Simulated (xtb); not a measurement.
# BSi2H8O− (SMILES [BH3-]O[SiH2][SiH3]) at GFN2-xTB

What is the vertical singlet–triplet gap of BSi2H8O− at GFN2-xTB? 

The calculation is run with xtb 6.7.1.

3 further runs of the same task are left out: 3 set aside as unsound or not needed.

**1. The structure to begin with**

BSi2H8O−: 12 atoms, total charge -1, spin state singlet. SMILES: `[BH3-]O[SiH2][SiH3]`. The shape is that of a GFN2-xTB optimisation. This is one conformer, not always the lowest.

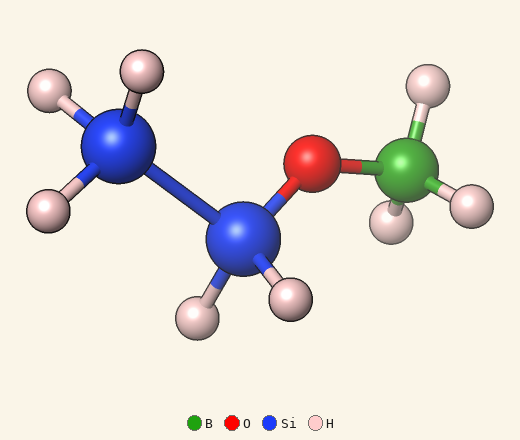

Viewed from a chosen angle; boron green, oxygen red, silicon blue, hydrogen pink.

**2. Energy and forces at GFN2-xTB**

File xcontrol:

```
$chrg -1
$spin 0
$end
```

File coord:

```
$coord
     -0.006708527742      4.414853761396      1.049837348536  b
      0.325769886624      1.618739398354      0.634891286091  o
     -1.060287534005     -0.468614284385     -0.909846437224  si
      1.098044261975     -4.135174294951     -0.161571583656  si
      0.146793925361      5.484079699970     -0.979860790141  h
     -2.075637380766      4.780496869250      1.983191978750  h
      1.665358941849      5.088219871384      2.464240661034  h
     -3.776390892930     -0.893311333633     -0.276315753943  h
     -1.200694185065     -0.071507236556     -3.699365656090  h
      3.756303104225     -4.371371163268     -0.958790343851  h
      1.193173075089     -5.189584780709      2.414824322876  h
     -0.065743571876     -6.256826506852     -1.561216135121  h
$end
```

Started as:

```sh
$ xtb coord -I xcontrol --json --grad | tee coord.out
```

What it wrote, shortened:

```text
* xtb version 6.7.1
[...]
          :  # basis functions                  36          :
[...]
          :  # electrons                        26          :
[...]
          :  Hamiltonian                  GFN2-xTB          :
[...]
          :  net charge                         -1          :
          :  unpaired electrons                  0          :
[...]
   *** convergence criteria satisfied after 14 iterations ***
[...]
         ::                     SUMMARY                     ::
         :::::::::::::::::::::::::::::::::::::::::::::::::::::
         :: total energy             -13.131836396311 Eh    ::
         :: gradient norm              0.000452539783 Eh/a0 ::
         :: HOMO-LUMO gap              3.923543395192 eV    ::
         ::.................................................::
         :: SCC energy               -13.231936586509 Eh    ::
         :: -> isotropic ES            0.173932758609 Eh    ::
         :: -> anisotropic ES          0.005377684736 Eh    ::
         :: -> anisotropic XC         -0.000542491398 Eh    ::
         :: -> dispersion             -0.010243007066 Eh    ::
         :: repulsion energy           0.100100190198 Eh    ::
         :: add. restraining           0.000000000000 Eh    ::
         :: total charge              -1.000000000000 e     ::
         :::::::::::::::::::::::::::::::::::::::::::::::::::::
[...]
        13        2.0000           -0.1938045              -5.2737 (HOMO)
        14                         -0.0496170              -1.3501 (LUMO)
[...]
     #   Z          covCN         q      C6AA      α(0)
     1   5 b        3.557     0.311    17.006     6.809
     2   8 o        1.544    -0.463    22.197     6.356
     3  14 si       3.568     0.410   100.915    19.327
     4  14 si       3.694     0.351   100.953    19.245
     5   1 h        0.917    -0.268    17.707     6.581
     6   1 h        0.917    -0.268    17.687     6.578
     7   1 h        0.920    -0.251    15.652     6.187
     8   1 h        0.909    -0.166     8.569     4.579
     9   1 h        0.909    -0.166     8.562     4.577
    10   1 h        0.915    -0.149     7.616     4.317
    11   1 h        0.915    -0.149     7.622     4.318
    12   1 h        0.914    -0.192    10.231     5.003
[...]
     #   Z sym  total        # sym  WBO       # sym  WBO       # sym  WBO
 ---------------------------------------------------------------------------
     1   5 b    3.477 --     5 h    0.915     6 h    0.915     7 h    0.915
                             2 o    0.710
     2   8 o    2.315 --     3 si   1.517     1 b    0.710
     3  14 si   4.159 --     2 o    1.517     9 h    0.874     8 h    0.874
                             4 si   0.794
     4  14 si   3.590 --    10 h    0.903    11 h    0.903    12 h    0.900
                             3 si   0.794
     5   1 h    0.928 --     1 b    0.915
     6   1 h    0.928 --     1 b    0.915
     7   1 h    0.937 --     1 b    0.915
     8   1 h    0.972 --     3 si   0.874
     9   1 h    0.972 --     3 si   0.874
    10   1 h    0.978 --     4 si   0.903
[...]
molecular dipole:
                 x           y           z       tot (Debye)
 q only:       -0.001      -2.269      -0.543
   full:       -0.148      -1.872      -0.559       4.981
molecular quadrupole (traceless):
[...]
          | TOTAL ENERGY              -13.131836396311 Eh   |
          | GRADIENT NORM               0.000452539783 Eh/α |
          | HOMO-LUMO GAP               3.923543395192 eV   |
           -------------------------------------------------
[...]
```

Standard error:

```text
normal termination of xtb
```

It took 0.047 s on 1 thread of Intel Xeon Platinum 8488C (Sapphire Rapids), shared host.

**3. The triplet at the same level**

File .CHRG:

```
-1
```

File .UHF:

```
2
```

File start.xyz:

```xyz
12
start
B     -0.00355     2.33624     0.55555
O      0.17239     0.85660     0.33597
Si    -0.56108    -0.24798    -0.48147
Si     0.58106    -2.18824    -0.08550
H      0.07768     2.90205    -0.51852
H     -1.09838     2.52973     1.04946
H      0.88127     2.69257     1.30402
H     -1.99838    -0.47272    -0.14622
H     -0.63538    -0.03784    -1.95762
H      1.98775    -2.31323    -0.50737
H      0.63140    -2.74621     1.27787
H     -0.03479    -3.31097    -0.82616
```

Started as:

```sh
$ xtb start.xyz --grad --gfn 2 > out.txt 2> xtb.err
```

What it wrote, shortened:

```text
* xtb version 6.7.1
[...]
          :  # basis functions                  36          :
[...]
          :  # electrons                        26          :
[...]
          :  Hamiltonian                  GFN2-xTB          :
[...]
          :  net charge                         -1          :
          :  unpaired electrons                  2          :
[...]
   *** convergence criteria satisfied after 21 iterations ***
[...]
         ::                     SUMMARY                     ::
         :::::::::::::::::::::::::::::::::::::::::::::::::::::
         :: total energy             -12.969392399628 Eh    ::
         :: gradient norm              0.067951444502 Eh/a0 ::
         :: HOMO-LUMO gap              0.309958290801 eV    ::
         ::.................................................::
         :: SCC energy               -13.069492589830 Eh    ::
         :: -> isotropic ES            0.159239082975 Eh    ::
         :: -> anisotropic ES          0.006673308554 Eh    ::
         :: -> anisotropic XC         -0.006421663113 Eh    ::
         :: -> dispersion             -0.009771343667 Eh    ::
         :: repulsion energy           0.100100190201 Eh    ::
         :: add. restraining           0.000000000000 Eh    ::
         :: total charge              -1.000000000000 e     ::
         :::::::::::::::::::::::::::::::::::::::::::::::::::::
[...]
        14        0.9975           -0.0312106              -0.8493 (HOMO)
        15        0.0025           -0.0198198              -0.5393 (LUMO)
[...]
molecular dipole:
                 x           y           z       tot (Debye)
 q only:       -0.246      -1.455      -0.532
   full:       -0.650      -1.254      -0.791       4.115
molecular quadrupole (traceless):
[...]
          | TOTAL ENERGY              -12.969392399628 Eh   |
          | GRADIENT NORM               0.067951444502 Eh/α |
          | HOMO-LUMO GAP               0.309958290801 eV   |
           -------------------------------------------------
[...]
```

Standard error:

```text
normal termination of xtb
```

Run time: 0.046 s. Hardware: 1 thread of Intel Xeon Platinum 8488C (Sapphire Rapids), shared host.

**4. What came out**

At GFN2-xTB:

| quantity | value |
| --- | --- |
| singlet: total energy | -13.13184 Eh |
| singlet: HOMO energy | -5.27 eV |
| singlet: LUMO energy | -1.35 eV |
| singlet: HOMO–LUMO gap | 3.92 eV |
| singlet: dispersion energy | -26.89 kJ/mol |
| singlet: largest force on an atom | 0.012 eV/Å |
| singlet: mean polarisability (D4 model) | 93.9 bohr³ |
| triplet: total energy | -12.96939 Eh |
| triplet: HOMO energy (partly filled) | -0.85 eV |
| triplet: LUMO energy | -0.54 eV |
| triplet: dispersion energy | -25.65 kJ/mol |
| triplet: largest force on an atom | 2.763 eV/Å |
| triplet: mean polarisability (D4 model) | 92.3 bohr³ |
| vertical energy of the triplet above the singlet | 4.420 eV |

The method runs without spin polarisation, so open shells lack the exchange term that lowers high spin: such gaps come out too high and can have the wrong sign. At this shape the triplet lies 4.42 eV (102 kcal/mol) above the singlet. For an anion a state so high probably lies above electron detachment.
